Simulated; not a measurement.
**Single-point calculation of Bi2Se3**

Bi2Se3 (5 atoms in the cell), computed with DFT, PBE, dispersion d3bj, plane waves, PAW, no spin polarisation.

The structure was built on a prototype by a generator; it need not be a known phase.

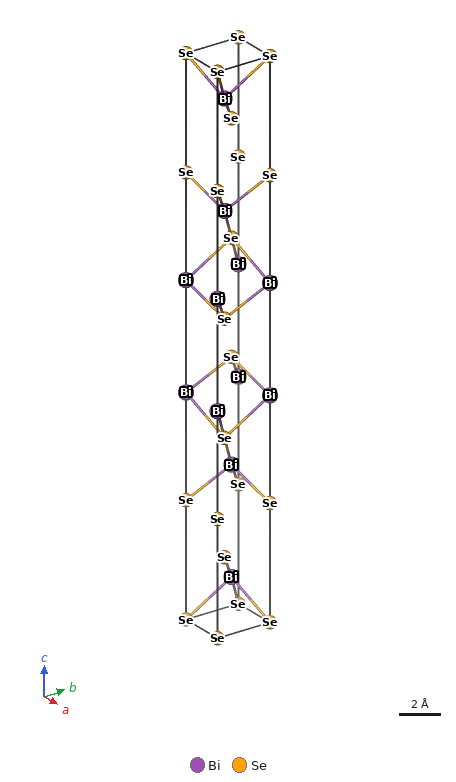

Fig. 1: The structure (ball-and-stick view of the cell 3 times as large as that of the calculation, set on its symmetry axes, seen slightly off an axis).

### Key numbers

| quantity | value |
| --- | --- |
| outcome | converged |
| space group (tolerance 0.01 Å) | R-3m (166) |
| electrons treated | 78 |
| free energy | −41204.2198 eV |
| Fermi energy | 9.288 eV |
| gap on the k-point mesh | 0.17 eV |
| pressure | 0.00 GPa |
| largest force (length of the vector) | 0.003 eV/Å |
| hardware | 4 threads of AMD EPYC (Zen 3), 16 GiB of memory available, shared host |
| wall time | 10 s (CPU time 39 s) |
| peak memory | 1.1 GiB |

Settings chosen away from the usual ones: scf.convergence.dr2_threshold set to 1e-06. Warnings of the run: the SCF threshold is loose for the printed forces; the SCF threshold is looser than advised for the printed stress. Spin–orbit coupling is left out, which matters for Bi.

### Input file
```yaml
crystal:
  lattice:
    - [2.0718049425, 1.1961571413, 9.4928788814]
    - [-2.0718049425, 1.1961571413, 9.4928788814]
    - [0.0, -2.3923142825, 9.4928788814]
  atoms:
    - { symbol: Bi, position: [0.4008312193, 0.4008312193, 0.4008312193] }
    - { symbol: Bi, position: [0.5991687807, 0.5991687807, 0.5991687807] }
    - { symbol: Se, position: [0.0, 0.0, 0.0] }
    - { symbol: Se, position: [0.2106243921, 0.2106243921, 0.2106243921] }
    - { symbol: Se, position: [0.7893756079, 0.7893756079, 0.7893756079] }
basis:
  ecutwfc: 420
kpoints:
  mp_grid: { grid: [12, 12, 12] }
hamiltonian:
  xc: pbe
  dispersion: d3bj
scf:
  occupations: { method: gaussian, width: 0.01 }
  convergence: { dr2_threshold: 1.0e-06 }
output:
  forces: true
  eigenvalues: true
  stress: true
```

Command:
```bash
dft run input.yaml --threads 4 --pin off --max-ram 10240MiB --backend cpu --events-out ev --progress --plain --runs-dir out
```

### Output
```
Warning: scf.convergence.dr2_threshold = 1e-6 eV is looser than this run's default, which is 1e-7 eV or tighter. The error in the forces grows as the threshold's square root, so leave the key out unless less accurate forces are enough
Warning: output.stress: scf.convergence.dr2_threshold = 1e-6 eV is looser than the 5e-10 eV advised for a printed stress (1e-10 eV for each atom of the cell: 5). What an SCF threshold leaves in a stress goes as its square root, and in the free energy as the threshold itself, and one threshold admits the most on a small cell: of the crystals measured, under no hybrid functional and no lock of the moments, on runs that ended without the residual-converged pass, on stresses that held no estimate of that error, the worst erred by over 100 MPa in a component at 1e-7 eV an atom and by under 5 at 1e-10. Set scf.convergence.dr2_threshold to 5e-10 eV or tighter. The threshold is an SCF's pass mark: one that does not reach it within its budget of iterations ends unconverged, or closes short of it on a stop that the run arms, and scf.convergence.dr2_threshold's page says what that costs each kind of run
basis.fft_grid_basis auto: the FFT boxes are laid along the combinations [[1, 0, -1], [0, 1, -1], [0, 0, 1]] of the cell's own vectors, 4.144, 4.144 and 9.790 Å long. The dense box has 30×30×72 points. Along the cell's own vectors, as sized, it would have 72×72×72, 5.76 times as many. Of the 12 symmetry operations that the crystal satisfies within crystal.symmetry.tolerance (time reversal apart; of a slab, those that keep its plane) the dense box along the cell's own vectors carries 12, and the one as laid loses 8 of those. basis.fft_grid_basis: typed keeps the cell's own vectors: state it where this run's energies or levels are differenced outside the engine with another run's, or held beside a run that keeps those vectors.
Engine: dft, x86_64-unknown-linux-gnu
Pseudopotentials: kind: paw
Pseudopotential: Bi, paw, valence charge 15, recommended cutoff 420 eV (normal), Bi.paw
Pseudopotential: Se, paw, valence charge 16, recommended cutoff 420 eV (normal), Se.paw
Functional definition: PBE
  parameter kappa = 0.804
  parameter beta = 0.06672455060314922
  exchange = pbe_x(kappa = kappa, mu = beta*pi^2/3)
  correlation = pbe_c(beta = beta)
Crystal: 5 atoms, lattice volume = 141.152 Å³
Basis set: ecut = 420 eV, 2725 PW (Γ), FFT grids on a1−a3, a2−a3, a3, exchange–correlation on 60×60×144 points (8 copies of the dense FFT grid, shifted against one another)
Bands: 47, of which v1, the nominal top of the filled ones, is band 39 counted from 1 (38 counted from 0)
Symmetry: 12 space group operations
Space group: R-3m (ITA 166), of the structure as read, at distance tolerance 5.2e-5 Å
k-points: 189 of 1728
Non-local potential: Bi, projectors of the file, l = 0: 2, l = 1: 2, l = 2: 2, l = 3: 2
Non-local potential: Se, projectors of the file, l = 0: 2, l = 1: 2, l = 2: 3, l = 3: 1
PAW form: soft (Blöchl's): semilocal exchange-correlation on the pseudo side does not see the compensation charge
PAW one-centre angular grid: Bi, 590 points (default); XC on 64 Gauss nodes
PAW one-centre angular grid: Se, 590 points (default); XC on 64 Gauss nodes
Initial density: superposition of atomic densities (neutral atoms: chi_scale 0, normalization atom), corrected by the library's trained network
Initial wavefunctions: pseudopotential atomic-orbital guess
Functional: x = pbe(κ = 0.804, μ = 0.2195149727645171), c = pbe(β = 0.06672455060314922)
SCF iter   1: F=—  HF=-41204.221388 eV  |F-HF|=—  |Δ(HF+E_count)|=         —  Δρ=1.19e-3  dr2=3.37e-3  ethr=1.77e-3  ⟨swp⟩=7.4  Hψ=35111  notcnv=0
preconditioner: auto → Resta (q_TF=auto, 2.471 Å⁻¹)  ε∞=4.1  [insulator: Δε(μ)=0.158 eV  Ē_g=9.354 eV  σ=0.010 eV  W_gap=1.00  n_scr=36 (ndim 8)  ℏωp=16.5 eV  f_vac=0.029  D(μ)=0.00/eV (n_scr^D=0)  ε∞_Penn≈4.1]
SCF iter   2: F=—  HF=-41204.219572 eV  |F-HF|=—  |Δ(HF+E_count)|=   1.82e-3  Δρ=5.83e-4  dr2=4.80e-4  ethr=4.32e-6  ⟨swp⟩=3.0  Hψ=19760  notcnv=0  defer=283
SCF iter   3: F=—  HF=-41204.219708 eV  |F-HF|=—  |Δ(HF+E_count)|=   1.36e-4  Δρ=3.00e-4  dr2=1.40e-4  ethr=6.16e-7  ⟨swp⟩=2.0  Hψ=11172  notcnv=0  defer=94
automatic band count: iteration 3 solves 46 bands in place of 47: the levels show a gap, and the empty bands left out lie too high to hold charge; the band table lists the bands solved (type scf.n_extra_bands for more)
SCF iter   4: F=—  HF=-41204.219823 eV  |F-HF|=—  |Δ(HF+E_count)|=   1.15e-4  Δρ=1.04e-4  dr2=3.68e-5  ethr=1.79e-7  ⟨swp⟩=2.0  Hψ=13474  notcnv=0  defer=94
SCF iter   5: F=—  HF=-41204.219829 eV  |F-HF|=—  |Δ(HF+E_count)|=   5.91e-6  Δρ=4.07e-5  dr2=3.16e-6  ethr=4.71e-8  ⟨swp⟩=3.0  Hψ=15933  notcnv=0  defer=94
SCF iter   6: F=-41204.219832 eV  HF=-41204.219832 eV  |F-HF|=1.45e-7  |Δ(HF+E_count)|=   3.00e-6  Δρ=1.24e-5  dr2=3.43e-7  ethr=1.28e-9  ⟨swp⟩=7.8  Hψ=39295  notcnv=0
SCF 1 converged in 6 iterations: F = -41204.219832 eV  dr2 = 3.43e-7
  greatest PAW one-centre occupation: 1.000 electrons in one spin orbital (limit 2), on the Se atom at site 4 (counted from 0), in its partial waves of l = 2
SCF converged after 6 iterations
Free energy (F): -41204.219832 eV
Harris-Foulkes:  -41204.219832 eV  (|F-HF|=1.45e-7)
Internal energy: -41204.219832 eV  (E = F + TS)
E sigma→0 (E₀):  -41204.219832 eV
Fermi energy:    9.287650 eV
--- Per-component energies (eV) ---
  E_band       = -1333.251135
  E_kinetic    = 957.707071
  E_local      = -10300.071292  (includes V_loc(G=0)·N_el)
  E_nonlocal   = -663.299430
  E_hartree    = 4585.989783
  E_xc         = -616.979879
  E_vxc        = -584.856366  (∫ρ·V_xc dr)
  E_paw        = -27059.112740  (= ΣΔE_a)
  E_vpaw       = 85.316879  (= ΣTr[D̂ρ^β])
  E_aug_tail   = -0.002633  (compensation charges beyond the density's cutoff)
  E_ewald      = -8106.436756
  E_disp       = -2.013956  (pairwise vdW)
  E_smearing   = -0.000000  (= −TS)
  E_closure    = -0.000000  (closes the sum)
  Σ components = -41204.219832   (vs F -41204.219832, Δ=0.00e0)
--- Forces (eV/Å), atoms counted from 1 ---
  atom   1  Bi     0.00000000    -0.00000000    -0.00335516
  atom   2  Bi     0.00000000     0.00000000     0.00335516
  atom   3  Se     0.00000000    -0.00000000    -0.00000000
  atom   4  Se    -0.00000000    -0.00000000    -0.00185832
  atom   5  Se    -0.00000000     0.00000000     0.00185832
  max |Σ_I F_I| component: 1.16e-18 eV/Å
--- Stress (GPa, compression-positive) ---
        0.000701      -0.000000       0.000000
        0.000000       0.000701      -0.000000
        0.000000      -0.000000      -0.001354
  P = ⅓ Tr σ = 0.0000 GPa (0.000 kbar)
--- Band table (eV; the first three rows and the last of 189) ---
  k-point 0: bands = ["-38.2254", "-38.2254", "-38.2248", "-38.2248", "-38.2219", "-38.2219", "-38.2215", "-38.2215", "-38.2201", "-38.2199", "-38.1348", "-38.1270", "-38.1270", "-38.0977", "-38.0977", "-13.9727", "-13.9727", "-13.9708", "-13.9708", "-13.9628", "-13.9602", "-13.9519", "-13.9519", "-13.9490", "-13.9490", "-5.2822", "-4.4835", "-3.7304", "-0.3835", "0.3650", "6.9481", "7.0265", "7.2771", "7.2771", "7.3062", "7.3062", "7.9535", "7.9535", "9.2048", "9.3705", "10.5182", "10.5182", "11.3145", "11.8939", "11.8939", "14.9866"]
  k-point 1: bands = ["-38.2253", "-38.2253", "-38.2248", "-38.2248", "-38.2219", "-38.2219", "-38.2215", "-38.2215", "-38.2201", "-38.2199", "-38.1348", "-38.1270", "-38.1270", "-38.0977", "-38.0977", "-13.9736", "-13.9715", "-13.9710", "-13.9691", "-13.9618", "-13.9592", "-13.9529", "-13.9521", "-13.9500", "-13.9490", "-5.2189", "-4.4306", "-3.6916", "-0.4224", "0.2954", "6.4259", "6.5313", "6.9585", "7.2838", "7.5115", "7.6454", "7.8027", "7.9138", "8.7461", "9.9392", "10.7646", "10.8058", "11.5445", "11.7133", "11.8706", "14.8917"]
  k-point 2: bands = ["-38.2253", "-38.2253", "-38.2248", "-38.2248", "-38.2220", "-38.2220", "-38.2215", "-38.2214", "-38.2201", "-38.2199", "-38.1348", "-38.1270", "-38.1270", "-38.0977", "-38.0977", "-13.9765", "-13.9739", "-13.9666", "-13.9647", "-13.9594", "-13.9569", "-13.9547", "-13.9526", "-13.9520", "-13.9489", "-5.0319", "-4.2780", "-3.5821", "-0.5557", "0.0906", "5.8146", "5.9090", "6.4586", "6.6082", "7.2489", "7.8196", "7.8409", "8.0757", "8.4864", "10.5571", "10.9231", "11.2218", "11.3670", "11.8914", "12.5265", "14.2358"]
  k-point 188: bands = ["-38.2254", "-38.2254", "-38.2248", "-38.2248", "-38.2219", "-38.2219", "-38.2215", "-38.2215", "-38.2202", "-38.2199", "-38.1348", "-38.1270", "-38.1270", "-38.0977", "-38.0977", "-13.9727", "-13.9727", "-13.9708", "-13.9708", "-13.9626", "-13.9604", "-13.9519", "-13.9519", "-13.9490", "-13.9490", "-5.1120", "-4.8670", "-3.3849", "-0.8645", "0.7689", "6.4312", "7.1657", "7.1657", "7.5850", "7.5850", "7.6338", "7.7355", "7.7355", "8.6706", "9.8807", "10.8565", "10.8565", "11.2075", "11.5224", "11.5224", "14.9088"]
```
